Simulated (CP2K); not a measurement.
# CH7BO2Si (SMILES CBO[SiH2]O) at PM3

Aim: the vertical singlet–triplet gap of CH7BO2Si at PM3, from 2 runs. 

Program for the calculation: CP2K 2026.2.

3 further runs of the same task are left out: 2 that didn't finish, 1 set aside as unsound or not needed.

### Step 1. The structure to begin with

The species is CH7BO2Si (12 atoms), meant as a singlet with charge 0. As SMILES, `CBO[SiH2]O`. Geometry: relaxed at GFN2-xTB. This is one conformer, not always the lowest.

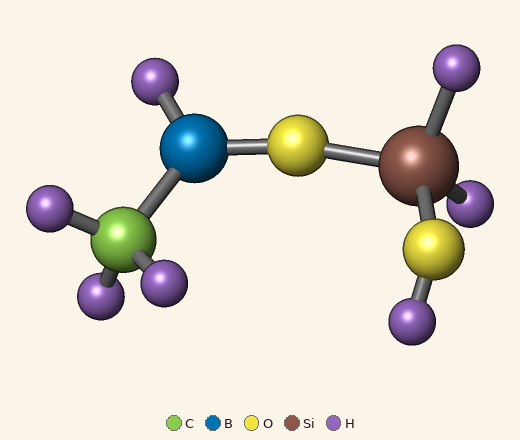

Viewed from a chosen angle; carbon green, boron blue, oxygen yellow, silicon brown, hydrogen purple.

### Step 2. Energy and gradient at PM3

run.inp reads:

```
&GLOBAL
   PROJECT_NAME run
   RUN_TYPE ENERGY_FORCE
   PRINT_LEVEL MEDIUM
&END GLOBAL

&FORCE_EVAL
   METHOD Quickstep
   &DFT
      CHARGE 0
      MULTIPLICITY 1
      # Quickstep
      &QS
         METHOD PM3
         EPS_DEFAULT 1.0E-10
         &SE
            &COULOMB
               CUTOFF [angstrom] 50
               RC_RANGE [angstrom] 0
            &END COULOMB
            &EXCHANGE
               CUTOFF [angstrom] 50
               RC_RANGE [angstrom] 0
            &END EXCHANGE
         &END SE
      &END QS
      # isolated system
      &POISSON
         PERIODIC NONE
         POISSON_SOLVER ANALYTIC
      &END POISSON
      # SCF settings
      &SCF
         SCF_GUESS ATOMIC
         EPS_SCF 1.0E-06
         MAX_SCF 150
         ADDED_MOS 2
         &DIAGONALIZATION
            ALGORITHM STANDARD
         &END DIAGONALIZATION
         &MIXING
            METHOD DIRECT_P_MIXING
            ALPHA 0.4
         &END MIXING
      &END SCF
      &PRINT
         &MOMENTS
            PERIODIC F
            REFERENCE COM
            MAX_MOMENT 1
         &END MOMENTS
         &MO ON
            ENERGIES T
            OCCUPATION_NUMBERS T
            NDIGITS 6
            &EACH
               QS_SCF 0
            &END EACH
            ADD_LAST NUMERIC
         &END MO
         &HIRSHFELD OFF
         &END HIRSHFELD
      &END PRINT
   &END DFT
   &SUBSYS
      # vacuum box
      &CELL
         ABC [angstrom] 13 10.9 12.8
         PERIODIC NONE
      &END CELL
      &COORD
         C     -1.618320     0.288760     1.045260
         B     -0.192380    -0.379390     1.275150
         O      0.723740    -0.394190     0.330400
         Si     1.547000    -0.266790    -1.048010
         O      0.664250     0.122910    -2.353790
         H     -2.418080    -0.312810     1.469860
         H     -1.841300     0.458930    -0.005380
         H     -1.658330     1.253440     1.549380
         H      0.078600    -0.861570     2.320210
         H      2.544230     0.758570    -0.752970
         H      2.004850    -1.599870    -1.396080
         H      0.165740     0.932010    -2.434020
      &END COORD
      &TOPOLOGY
         &CENTER_COORDINATES
         &END CENTER_COORDINATES
      &END TOPOLOGY
   &END SUBSYS
   # extra output
   &PRINT
      &FORCES ON
      &END FORCES
   &END PRINT
&END FORCE_EVAL
```

Launch:

```sh
$ OMP_NUM_THREADS=1 cp2k.psmp -i run.inp > run.out 2>&1
```

The log of the run:

```text
CP2K| version string:                                       CP2K version 2026.2
[...]
 GLOBAL| Method name                                                        CP2K
[...]
 GLOBAL| Run type                                                   ENERGY_FORCE
[...]
                             - Atoms:                                         12
[...]
                             - Spherical basis functions:                     27
[...]
 Number of electrons:                                                         30
[...]
     1 P_Mix/Diag. 0.40E+00    0.0     0.83767435       -27.7633282745 -2.78E+01
[...]
    17 DIIS/Diag.  0.21E-06    0.0     0.00000082       -34.8169414388 -8.10E-12
  *** SCF run converged in    17 steps ***
  Core-core repulsion energy [eV]:                           1997.14345103948926
  Core Hamiltonian energy [eV]:                             -1511.06653316997927
  Two-electron integral energy [eV]:                        -2866.98815214547676
  Electronic energy [eV]:                                   -2944.56060924271787
  Total energy [eV]:                                         -947.41715820322838
  Atomic reference energy [eV]:                               940.30179817154283
  Heat of formation [kcal/mol]:                              -164.08411335221913
[...]
 SE_DIPOLE| Moment [Debye]         -0.66067046      -1.10204870       0.70367834
 SE_DIPOLE| Derivative [a.u.]       0.00000000       0.00000000       0.00000000
 ENERGY| Total FORCE_EVAL ( QS ) energy [hartree]            -34.816941438830440
 FORCES| Atomic forces [hartree/bohr]
 FORCES|   Atom     x               y               z               |f|
 FORCES|      1  4.06404605E-03 -9.77882862E-05  2.53454466E-03   4.79061056E-03
 FORCES|      2 -4.01227558E-03  7.49405946E-03 -1.84704802E-02   2.03326811E-02
 FORCES|      3 -2.19265315E-02 -6.17813419E-03  3.92786129E-02   4.54065145E-02
 FORCES|      4  2.14338839E-02 -2.21657082E-04  5.83478157E-03   2.22149766E-02
 FORCES|      5 -3.70081962E-02  2.02372999E-02 -3.91087755E-02   5.75208763E-02
 FORCES|      6 -1.08140288E-03 -4.49284723E-03  6.42915472E-04   4.66566702E-03
 FORCES|      7  5.45885556E-04 -7.10266783E-04 -4.21540351E-03   4.30953555E-03
 FORCES|      8  2.25612551E-03  2.96928298E-03  1.54718766E-03   4.03739190E-03
 FORCES|      9  6.79251179E-04 -3.56747990E-03  9.64902131E-03   1.03097967E-02
 FORCES|     10  1.57861165E-02  7.56574155E-03  9.23691326E-04   1.75298353E-02
 FORCES|     11  1.24935189E-02 -1.49801096E-02 -2.01165782E-03   1.96096523E-02
 FORCES|     12  6.76957855E-03 -8.01810092E-03  3.39556207E-03   1.10293689E-02
 FORCES| Sum    -3.60822483E-16 -1.24900090E-16 -4.54497551E-16
[...]
```

It took 0.22 s on 1 thread of Arm Neoverse V2, shared host.

### Step 3. The triplet at the same level

molecule.inp reads:

```
&GLOBAL
 PROJECT molecule
 RUN_TYPE ENERGY_FORCE
 PRINT_LEVEL MEDIUM
&END GLOBAL

&FORCE_EVAL
 METHOD QUICKSTEP
 &DFT
  CHARGE 0
  MULTIPLICITY 3
  LSD T
  ! Quickstep
  &QS
   METHOD PM3
   EPS_DEFAULT 1.0E-10
   &SE
    &COULOMB
     CUTOFF [angstrom] 50
     RC_RANGE [angstrom] 0
    &END COULOMB
    &EXCHANGE
     CUTOFF [angstrom] 50
     RC_RANGE [angstrom] 0
    &END EXCHANGE
   &END SE
  &END QS
  ! no periodic images
  &POISSON
   PERIODIC NONE
   POISSON_SOLVER ANALYTIC
  &END POISSON
  &SCF
   SCF_GUESS ATOMIC
   EPS_SCF 1.0E-06
   MAX_SCF 40
   &OT ON
    MINIMIZER DIIS
    PRECONDITIONER FULL_ALL
   &END OT
   &OUTER_SCF
    EPS_SCF 1.0E-06
    MAX_SCF 10
   &END OUTER_SCF
  &END SCF
  ! extra output
  &PRINT
   &MOMENTS
    PERIODIC F
    REFERENCE COM
    MAX_MOMENT 1
   &END MOMENTS
   &MO_CUBES
    NLUMO 5
    NHOMO -1
    WRITE_CUBE F
   &END MO_CUBES
   &HIRSHFELD OFF
   &END HIRSHFELD
  &END PRINT
 &END DFT
 &SUBSYS
  ! box in angstrom
  &CELL
   ABC [angstrom] 13 10.9 12.8
   PERIODIC NONE
  &END CELL
  &COORD
   C     -1.618320     0.288760     1.045260
   B     -0.192380    -0.379390     1.275150
   O      0.723740    -0.394190     0.330400
   Si     1.547000    -0.266790    -1.048010
   O      0.664250     0.122910    -2.353790
   H     -2.418080    -0.312810     1.469860
   H     -1.841300     0.458930    -0.005380
   H     -1.658330     1.253440     1.549380
   H      0.078600    -0.861570     2.320210
   H      2.544230     0.758570    -0.752970
   H      2.004850    -1.599870    -1.396080
   H      0.165740     0.932010    -2.434020
  &END COORD
  &TOPOLOGY
   &CENTER_COORDINATES
   &END CENTER_COORDINATES
  &END TOPOLOGY
 &END SUBSYS
 ! extra output
 &PRINT
  &FORCES ON
  &END FORCES
 &END PRINT
&END FORCE_EVAL
```

Launch:

```sh
$ OMP_NUM_THREADS=1 cp2k.psmp molecule.inp > molecule.out
```

The log of the run:

```text
CP2K| version string:                                       CP2K version 2026.2
[...]
 GLOBAL| Method name                                                        CP2K
[...]
 GLOBAL| Run type                                                   ENERGY_FORCE
[...]
                             - Atoms:                                         12
[...]
                             - Spherical basis functions:                     27
[...]
 Number of electrons:                                                         16
[...]
     1 OT DIIS     0.15E+00    0.0     0.16236543       -29.5019919364 -2.95E+01
[...]
    22 OT DIIS     0.15E+00    0.0     0.00000077       -34.6832560439 -5.74E-08
  *** SCF run converged in    22 steps ***
  Core-core repulsion energy [eV]:                           1997.14345103948926
  Core Hamiltonian energy [eV]:                             -1503.36708357835369
  Two-electron integral energy [eV]:                        -2875.11152213190462
  Electronic energy [eV]:                                   -2940.92284464430577
  Total energy [eV]:                                         -943.77939360481673
  Atomic reference energy [eV]:                               940.30179817154283
  Heat of formation [kcal/mol]:                               -80.19526218286140
[...]
 SE_DIPOLE| Moment [Debye]          0.99794819      -0.94573170       0.60774502
 SE_DIPOLE| Derivative [a.u.]       0.00000000       0.00000000       0.00000000
 *** WARNING in qs_scf_post_se.F:140 :: Printing of MO cube files not ***
 *** implemented for Semi-Empirical method.                           ***
 ENERGY| Total FORCE_EVAL ( QS ) energy [hartree]            -34.683256259560721
 FORCES| Atomic forces [hartree/bohr]
 FORCES|   Atom     x               y               z               |f|
 FORCES|      1  5.04183585E-03 -1.24627466E-03  1.64139272E-03   5.44678615E-03
 FORCES|      2 -1.36592499E-02  1.09828383E-02 -2.18394589E-03   1.76626008E-02
 FORCES|      3 -5.01355722E-03 -3.91531634E-03  8.92089988E-03   1.09566378E-02
 FORCES|      4 -2.62136793E-02 -4.09653485E-02 -3.61976215E-03   4.87690418E-02
 FORCES|      5 -2.20895132E-02  2.48321923E-02 -2.03480924E-02   3.89695937E-02
 FORCES|      6 -1.14618424E-03 -4.45738299E-03  7.06754302E-04   4.65634010E-03
 FORCES|      7  3.39840874E-04 -5.40431772E-04 -4.27654962E-03   4.32393744E-03
 FORCES|      8  2.39177012E-03  2.95147512E-03  1.62628588E-03   4.13238133E-03
 FORCES|      9  3.41778484E-04 -3.64037643E-03  9.08014010E-03   9.78867189E-03
 FORCES|     10  4.31043813E-02  4.07768884E-02  9.44024158E-03   6.00821144E-02
 FORCES|     11  1.43568305E-02 -1.53411829E-02 -1.82523967E-03   2.10903289E-02
 FORCES|     12  2.54574683E-03 -9.43708059E-03  8.37875262E-04   9.81026768E-03
 FORCES| Sum    -5.82867088E-16 -2.91433544E-16 -2.09728068E-15
[...]
```

It took 2.4 s on 1 thread of Arm Neoverse V2, shared host.

### Step 4. Summary of results

Level: PM3.

| quantity | value |
| --- | --- |
| singlet: total energy | -34.81694 Eh |
| singlet: dipole moment | 1.46 D |
| singlet: HOMO energy | -9.61 eV |
| singlet: LUMO energy | 1.07 eV |
| singlet: HOMO–LUMO gap | 10.67 eV |
| singlet: heat of formation at this unrelaxed shape | -164.1 kcal/mol |
| singlet: largest force on an atom | 2.958 eV/Å |
| triplet: total energy | -34.68326 Eh |
| triplet: dipole moment | 1.50 D |
| triplet: heat of formation at this unrelaxed shape | -80.2 kcal/mol |
| triplet: largest force on an atom | 3.090 eV/Å |
| vertical energy of the triplet above the singlet | 3.638 eV |

In words: At this shape the triplet lies 3.64 eV (351 kJ/mol) above the singlet. The largest force (singlet) is 2.96 eV/Å: the shape isn't a stationary point for this species at this level.
